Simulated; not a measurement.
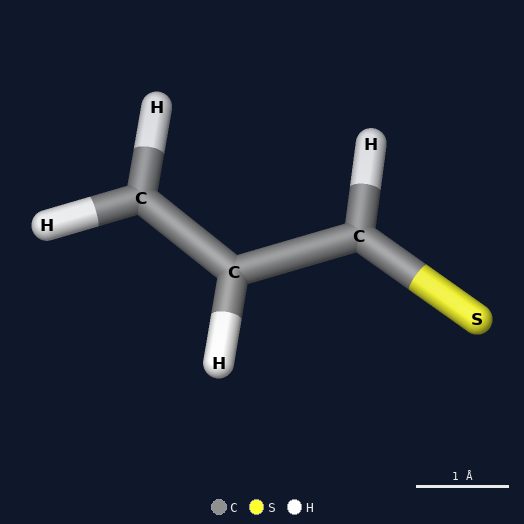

The picture shows the input geometry.

The calculation was set up as follows.

```yaml
crystal:
  periodic: [false, false, false]
  atoms:
    - {symbol: C, position_ang: [-0.385492, 1.026449, -0.622892]}
    - {symbol: C, position_ang: [-0.460374, -0.162887, -0.019144]}
    - {symbol: C, position_ang: [0.702007, -0.804455, 0.544053]}
    - {symbol: S, position_ang: [0.704656, -2.239293, 1.290780]}
    - {symbol: H, position_ang: [0.560047, 1.552217, -0.709585]}
    - {symbol: H, position_ang: [-1.259244, 1.507520, -1.045644]}
    - {symbol: H, position_ang: [-1.403986, -0.692289, 0.069852]}
    - {symbol: H, position_ang: [1.634686, -0.244264, 0.436880]}
basis:
  gaussian: {orbitals: "6-31G*"}
hamiltonian: {xc: {name: PBE}, dispersion: d3bj}
md: {timestep: 0.5 fs, n_steps: 50, ensemble: nvt_langevin, temperature: 1500, initial_velocities: maxwell_boltzmann, friction: 0.01, seed: 16}
```

Command:

```sh
dft run in.yaml --threads 2 --pin off --events-out ev --progress --plain --max-ram 4352MiB
```

What the program printed (its end):

```
mean field -14000.20562592 eV, -514.4980670725 hartree, gradient 1.9e-5 eV, S^2 0.000000; 1 other end points of the search recorded, 0 dependent functions left out
the calculation of the forces begins
reference -14000.20565174 eV, -514.4980680212 hartree; 19, 19 occupied and 53, 53 virtual orbitals, 879 factors
md step    50: t =    25.00 fs  T =   994.9 K  F+E_penalty+E_count = -14000.36837258 eV  E_kin = 1.028809 eV  (51 SCF iters, 3 dispersion substeps)
Total energy: -14000.36839839 eV, -514.5040488504 hartree
Atom 0 at    -0.244320     1.208845    -0.484093 Å, force    -2.715435    -1.168421     0.990889 eV/Å
Atom 1 at    -0.460242    -0.063414    -0.026765 Å, force     1.678361    -0.356177     0.700783 eV/Å
Atom 2 at     0.718365    -0.979690     0.297124 Å, force     0.986232     1.269569    -1.485753 eV/Å
Atom 3 at     0.683003    -2.134497     1.475567 Å, force     0.038910     0.282479    -0.495128 eV/Å
Atom 4 at     0.727149     1.492882    -0.839090 Å, force     0.445056     0.759931    -0.272995 eV/Å
Atom 5 at    -1.204955     1.826918    -0.355274 Å, force     1.827988    -0.036430    -0.760142 eV/Å
Atom 6 at    -1.461188    -0.318308     0.389050 Å, force     0.630991    -0.195794    -0.194125 eV/Å
Atom 7 at     1.807049    -0.715324    -0.321099 Å, force    -2.892105    -0.555157     1.516471 eV/Å
Dipole moment:    -0.117069     0.496144    -0.308588 e Å
```

The run converged.

Time and hardware: the calculation behind this (8 atoms in its input) took 53 s on 2 threads of Arm Neoverse V1. The host was shared with other jobs. The program was a development build.
